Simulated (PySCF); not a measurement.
**Run report: C₂H₁₁O₂Si₂, EPR calculation**

- system: C₂H₁₁O₂Si₂, multiplicity 2
- method: UKS BHandHLYP, IGLO-III on C O Si, pcH-1 on H, non-relativistic, mean-field spin-orbit, GIAO (PySCF 2.14.0)

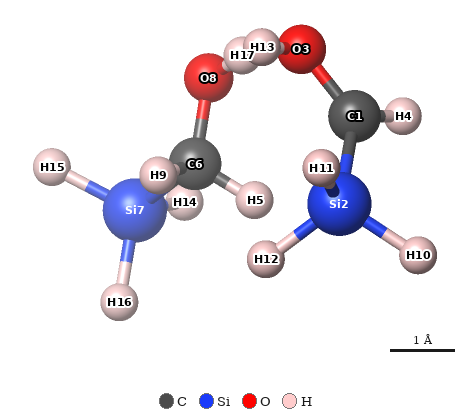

The structure as given in the input (ball-and-stick view, seen at a tilt; atoms are numbered from 1 in the order of the input). Sticks are drawn by distance; a stretched bond gets none, so the picture shows separate pieces. Bond lengths as drawn: C–H 1.09 to 1.11 Å, C–O 1.36 to 1.40 Å, C–Si 1.85 to 1.89 Å, H–O 0.97 Å and H–Si 1.49 to 1.50 Å.

Key numbers

| quantity | value |
| --- | --- |
| outcome | converged |
| total energy | −812.156006 hartree |
| ⟨S²⟩ | 0.756 |
| isotropic g | 2.0032 |
| hardware | 1 CPU thread, shared host |
| wall time | 2.5 min |
| peak memory | 1.3 GiB |

Input file
```
{"job": {"kind": "epr", "xc": "BHandHLYP"}, "charge": 0, "multiplicity": 2}
C      1.898739    -0.891940     0.754187
Si     0.951168    -2.303546     1.493919
O      1.889753     0.381232     1.237940
H      2.432043    -0.947052    -0.200121
H     -0.337410    -0.061815    -1.034356
C     -0.726312     0.906752    -0.652922
Si    -2.049909     1.522317    -1.859402
O      0.266300     1.889539    -0.541101
H     -1.218767     0.670156     0.315772
H      1.419822    -3.563669     0.850474
H      1.193839    -2.342790     2.973380
H     -0.531925    -2.168911     1.308667
H      1.482616     0.413053     2.112630
H     -1.453003     1.762880    -3.206897
H     -2.662908     2.791220    -1.364595
H     -3.121558     0.482966    -1.982373
H      0.962966     1.543753     0.035670
```

The first line tells a small driver script what to run in PySCF; the rest is the geometry in Å.

Launch command:
```bash
OMP_NUM_THREADS=1 python <driver script> task.json out
```

The program's output
```
UKS, coarse grid
  cycle   1  E = -812.05494675  |g| = 5.15e-01
  cycle   2  E = -812.04454505  |g| = 5.72e-01
  cycle   3  E = -812.15471748  |g| = 4.99e-02
  cycle   4  E = -812.15586785  |g| = 1.28e-02
  cycle   5  E = -812.15597717  |g| = 6.12e-03
  cycle   6  E = -812.15600043  |g| = 2.69e-03
  cycle   7  E = -812.15600679  |g| = 1.06e-03
  cycle   8  E = -812.15600789  |g| = 4.07e-04
UKS, final grid
  cycle   1  E = -812.15600617  |g| = 3.41e-04
  cycle   2  E = -812.15600620  |g| = 3.22e-04
  cycle   3  E = -812.15600624  |g| = 5.69e-05
  cycle   4  E = -812.15600625  |g| = 4.27e-05
  cycle   5  E = -812.15600625  |g| = 5.06e-06
E = -812.15600625 Eh   <S^2> = 0.7560 (exact 0.7500)
g shifts (ppm)      1          2          3
  rmc          -174       -174       -174
  gc              0         50         41
  oz_so         -47       1060       2094
  total        -221        935       1961
hyperfine (MHz)  atom isotope    a_iso     a_fc   dipolar eigenvalues
    0   13C     103.76     103.84    -72.99    -70.03    143.01
    1  29Si      54.99      55.08     -2.73     -1.61      4.33
    2   17O     -27.70     -27.79    -56.48     27.26     29.22
    3    1H     -68.27     -68.30    -34.94     -0.98     35.92
    4    1H       1.18       1.18     -3.62     -2.33      5.95
    5   13C       1.39       1.39     -0.92     -0.66      1.59
    6  29Si      -1.82      -1.82     -0.55      0.27      0.29
    7   17O       0.11       0.11     -0.92      0.39      0.54
    8    1H      -0.19      -0.19     -1.79     -1.65      3.43
    9    1H      -0.72      -0.72     -3.71     -2.64      6.35
   10    1H      34.74      34.74     -3.21     -2.47      5.67
   11    1H      77.65      77.65     -3.05     -1.91      4.96
   12    1H     -11.36     -11.39    -11.94     -8.68     20.63
   13    1H      -0.09      -0.09     -0.41     -0.39      0.81
   14    1H       0.53       0.53     -0.36     -0.33      0.69
   15    1H       0.00       0.00     -0.43     -0.38      0.81
   16    1H      -0.91      -0.90     -4.99     -3.18      8.17
```

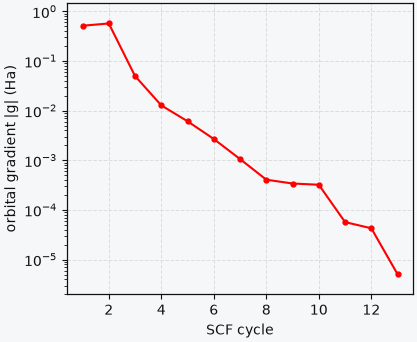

Convergence of the self-consistent field: orbital gradient |g| against the SCF cycle. All cycles printed in the log are drawn one after another.

Hardware: one thread of Arm Neoverse V1. The machine was shared with other jobs.
